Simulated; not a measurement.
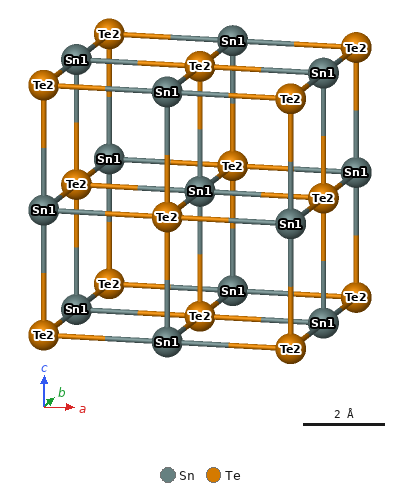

Figure 1. The input geometry (ball-and-stick view of the cell 4 times as large as that of the calculation, set on its symmetry axes, seen slightly off an axis; atoms are numbered from 1 in the order of the input).

## Single-point calculation, with input and output: SnTe

The run: single-point calculation of SnTe (Fm-3m, 2 atoms in the cell). Method and program: DFT, PBE, plane waves, PAW, spin-orbit coupling.

The structure was built on a prototype by a generator; it need not be a known phase. Figures and captions count atoms from 1; the log counts them from 0 in places.

## Log
```
Engine: dft, x86_64-unknown-linux-gnu
Pseudopotentials: kind: paw_fr
Pseudopotential: Sn, paw_fr, valence charge 14, recommended cutoff 420 eV (normal), Sn.paw#standard-fr
Pseudopotential: Te, paw_fr, valence charge 16, recommended cutoff 420 eV (normal), Te.paw#standard-fr
Functional definition: PBE
  parameter kappa = 0.804
  parameter beta = 0.06672455060314922
  exchange = pbe_x(kappa = kappa, mu = beta*pi^2/3)
  correlation = pbe_c(beta = beta)
non-collinear run that drives no moment, with spin-orbit: no starting moment large enough to seed its density (crystal.atoms[].spin), no starting occupations that ask for one, no magnetisation constraint and no magnetic field, so the semilocal B_xc is pinned to zero
Crystal: 2 atoms, lattice volume = 62.900 Å³
Basis set: ecut = 420 eV, 1243 PW (Γ), exchange–correlation on 60×60×60 points (8 copies of the dense FFT grid, shifted against one another)
Bands: 38, of which v1, the nominal top of the filled ones, is band 30 counted from 1 (29 counted from 0)
Symmetry: 48 space group operations + 48 with time reversal
Magnetic group: BNS 225.117 (UNI 1619), of the structure as read, at distance tolerance 4.0e-5 Å
k-points: 29 of 512
Projection manifold: j_resolved (fully-relativistic pseudo-atomic orbitals)
Non-local potential: Sn, projectors of the file, l = 0: 2, l = 1: 4, l = 2: 4, l = 3: 4
Non-local potential: Te, projectors of the file, l = 0: 2, l = 1: 4, l = 2: 4, l = 3: 4
PAW form: soft (Blöchl's): semilocal exchange-correlation on the pseudo side does not see the compensation charge
PAW one-centre angular grid: Sn, 590 points (default); XC on 64 Gauss nodes
PAW one-centre angular grid: Te, 590 points (default); XC on 64 Gauss nodes
Initial density: superposition of atomic densities (chi_scale 0.1, normalization cell, long waves kept (reshape's long-wave potential 0.00 eV rms))
Initial wavefunctions: pseudopotential atomic-orbital guess
Functional: x = pbe(κ = 0.804, μ = 0.2195149727645171), c = pbe(β = 0.06672455060314922)
iter 1 solved again at ethr=2.86e-4 eV; its pass at ethr=1.00e-1 eV (dr2=8.58e-2 eV) is discarded
SCF iter   1: F=—  HF=-13009.579435 eV  |F-HF|=—  |Δ(HF+E_count)|=         —  Δρ=1.14e-2  dr2=8.73e-2  dr2_m=0.00e0 (ungated)  ethr=2.86e-4  |M|=0.00e0 ∫|m|=0.00e0 μB  |m|>n=0.0e0 m-floor=0.0e0 τ_xc=0.0e0  β_m=0.30  ⟨swp⟩=6.8  Hψ=7330  notcnv=0
preconditioner: auto → none  [insulator: Δε(μ)=0.227 eV  Ē_g=8.665 eV  σ=0.150 eV  W_gap=0.95  n_scr=14 (ndim 8)  ℏωp=14.8 eV  f_vac=0.000  D(μ)=0.04/eV (n_scr^D=0)  ε∞_Penn≈3.9]
SCF iter   2: F=—  HF=-13009.574818 eV  |F-HF|=—  |Δ(HF+E_count)|=   4.62e-3  S|Δr|=    0.00e0  Δρ=7.57e-3  dr2=3.31e-2  dr2_m=0.00e0 (ungated)  ethr=2.86e-4  |M|=0.00e0 ∫|m|=0.00e0 μB  |m|>n=0.0e0 m-floor=0.0e0 τ_xc=0.0e0  β_m=0.53  ⟨swp⟩=2.0  Hψ=1978  notcnv=0
iter 3 solved again at ethr=5.46e-6 eV; its pass at ethr=1.10e-4 eV (dr2=1.64e-3 eV) is discarded
SCF iter   3: F=—  HF=-13009.578014 eV  |F-HF|=—  |Δ(HF+E_count)|=   3.20e-3  S|Δr|=    0.00e0  Δρ=1.55e-3  dr2=1.43e-3  dr2_m=0.00e0 (ungated)  ethr=5.46e-6  |M|=0.00e0 ∫|m|=0.00e0 μB  |m|>n=0.0e0 m-floor=0.0e0 τ_xc=0.0e0  β_m=0.55  ⟨swp⟩=4.0  Hψ=4722  notcnv=0
eigensolver tolerance schedule: the retry pair's looser diagonalisation over-reported the residual by 0.15 of it (diagonalisation noise at 0.16 of the residual, at the tolerance the schedule requests for it); recorded, not acted on — ethr = c·dr2/N_el stays at c = 1.0e-1
SCF iter   4: F=—  HF=-13009.578389 eV  |F-HF|=—  |Δ(HF+E_count)|=   3.75e-4  S|Δr|=    0.00e0  Δρ=3.43e-4  dr2=5.39e-5  dr2_m=0.00e0 (ungated)  ethr=4.76e-6  |M|=0.00e0 ∫|m|=0.00e0 μB  |m|>n=0.0e0 m-floor=0.0e0 τ_xc=0.0e0  β_m=0.62  ⟨swp⟩=3.1  Hψ=2246  notcnv=0
SCF iter   5: F=—  HF=-13009.578413 eV  |F-HF|=—  |Δ(HF+E_count)|=   2.46e-5  S|Δr|=    0.00e0  Δρ=5.01e-5  dr2=7.07e-7  dr2_m=0.00e0 (ungated)  ethr=1.80e-7  |M|=0.00e0 ∫|m|=0.00e0 μB  |m|>n=0.0e0 m-floor=0.0e0 τ_xc=0.0e0  β_m=0.77  ⟨swp⟩=3.3  Hψ=2194  notcnv=0
SCF iter   6: F=—  HF=-13009.578414 eV  |F-HF|=—  |Δ(HF+E_count)|=   1.03e-6  S|Δr|=    0.00e0  Δρ=1.70e-5  dr2=1.11e-7  dr2_m=0.00e0 (ungated)  ethr=2.36e-9  |M|=0.00e0 ∫|m|=0.00e0 μB  |m|>n=0.0e0 m-floor=0.0e0 τ_xc=0.0e0  β_m=0.64  ⟨swp⟩=4.6  Hψ=3654  notcnv=0
SCF iter   7: F=-13009.578414 eV  HF=-13009.578414 eV  |F-HF|=5.56e-9  |Δ(HF+E_count)|=   3.39e-8  S|Δr|=    0.00e0  Δρ=4.85e-6  dr2=6.74e-9  dr2_m=0.00e0 (ungated)  ethr=3.72e-10  |M|=0.00e0 ∫|m|=0.00e0 μB  |m|>n=0.0e0 m-floor=0.0e0 τ_xc=0.0e0  ⟨swp⟩=3.0  Hψ=2386  notcnv=0
SCF 1 converged in 7 iterations: F = -13009.578414 eV  dr2 = 6.74e-9
  Residual-converged pass: ⟨swp⟩=3.1  Hψ=2184  notcnv=0  max |occ|·‖R‖ = 6.4e-6 eV (tolerance 6.7e-6 eV)  dr2=7.25e-9  dr2_m=0.00e0 (ungated)  dr2_onsite=2.13e-9  max |Δocc| = 1.7e-7
  greatest PAW one-centre occupation: 0.997 electrons in one spin orbital (limit 2), on the Te atom at site 1 (counted from 0), in its partial waves of l = 2
```

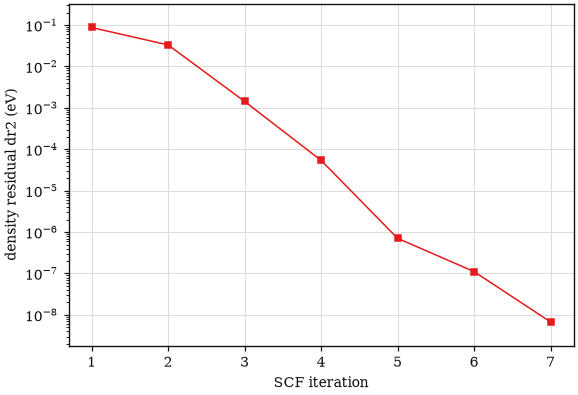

Figure 2. Convergence of the self-consistent field: density residual dr2 against the SCF iteration. The residual falls at every step.

```
SCF converged after 7 iterations
Stability not checked: this state was not tested for a lower state beside it, because cold or Methfessel-Paxton smearing, or corrected tetrahedra, fill the levels in a way that the test cannot read (fill_not_monotonic; see scf.lower_state_search)
Magnetization: |M| = 0.0000 μB,  M = (+0.0000, +0.0000, +0.0000) μB
Absolute magnetization: 0.0000 μB (∫|m|)
  site 0: m = (+0.0000, +0.0000, +0.0000) μB, |m| = 0.0000 μB  (R = 1.30 Å)
  site 1: m = (+0.0000, +0.0000, +0.0000) μB, |m| = 0.0000 μB  (R = 1.30 Å)
Free energy (F): -13009.578414 eV
Harris-Foulkes:  -13009.578414 eV  (|F-HF|=5.56e-9)
Internal energy: -13009.579077 eV  (E = F + TS)
E sigma→0 (E₀):  -13009.578580 eV
Entropy (-TS):   0.000662 eV (0.331 meV/atom)
Fermi energy:    9.581348 eV
Step filling:    the computed levels leave a gap of 0.2438 eV = 1.6 smearing widths at the electron count; against every level under it full and every level over it empty, smearing changes F+E_penalty+E_count by +0.201 meV and its σ→0 estimate by +0.036 meV
--- Per-component energies (eV) ---
  E_band       = -354.992731
  E_kinetic    = 366.488983
  E_local      = -2161.573556  (includes V_loc(G=0)·N_el)
  E_nonlocal   = -342.334737
  E_hartree    = 1357.047019
  E_xc         = -508.148283
  E_vxc        = -201.163096  (∫ρ·V_xc dr)
  E_paw        = -8800.805444  (= ΣΔE_a)
  E_vpaw       = -730.503211  (= ΣTr[D̂ρ^β])
  E_aug_tail   = -0.000172  (compensation charges beyond the density's cutoff)
  E_ewald      = -2920.252886
  E_smearing   = 0.000662  (= −TS)
  E_closure    = 0.000000  (closes the sum)
  Σ components = -13009.578414   (vs F -13009.578414, Δ=0.00e0)
--- Forces (eV/Å), atoms counted from 1 ---
  atom   1  Sn    -0.00000000     0.00000000     0.00000000
  atom   2  Te     0.00000000     0.00000000     0.00000000
  max |Σ_I F_I| component: 7.48e-29 eV/Å
--- Stress (GPa, compression-positive) ---
        2.044133      -0.000000      -0.000000
       -0.000000       2.044133      -0.000000
       -0.000000       0.000000       2.044133
  P = ⅓ Tr σ = 2.0441 GPa (20.441 kbar)
```

The run was set up as follows.

## Input file
```yaml
crystal:
  lattice:
    - [0.0, 3.1565012282, 3.1565012282]
    - [3.1565012282, 0.0, 3.1565012282]
    - [3.1565012282, 3.1565012282, 0.0]
  atoms:
    - { symbol: Sn, position: [0.5, 0.5, 0.5] }
    - { symbol: Te, position: [0.0, 0.0, 0.0] }
basis:
  ecutwfc: 420
  ecutrho_ratio: 4
  precision: f64
kpoints:
  mp_grid: { grid: [8, 8, 8] }
hamiltonian:
  xc: pbe
scf:
  occupations: { method: methfessel_paxton, width: 0.15 }
  eigensolver: { kind: davidson }
output:
  forces: true
  stress: true
magnetization:
  noncollinear: true
  spin_orbit: true
```

Run as:
```bash
dft run input.yaml --threads 4 --pin off --max-ram 9216MiB --backend cpu --events-out ev --progress --plain --runs-dir out
```

## Key numbers

| quantity | value |
| --- | --- |
| outcome | converged |
| space group (tolerance 0.01 Å) | Fm-3m (225) |
| electrons treated | 30 |
| free energy | −13009.5784 eV |
| Fermi energy | 9.581 eV |
| net moment of the cell | 0.00 μB |
| integrated absolute moment | 0.00 μB |
| pressure | 2.04 GPa |
| largest force (length of the vector) | under 0.001 eV/Å |
| hardware | 4 threads of Intel Xeon @ 2.50GHz (Skylake/Cascade Lake), 64 GiB of memory available, shared host |
| wall time | 5.2 s (CPU time 19 s) |
| peak memory | 0.59 GiB |

## Notes

Settings chosen away from the usual ones: scf.eigensolver.kind = "davidson", basis.precision = "f64", scf.occupations.method = "methfessel_paxton", scf.occupations.width = 0.15.
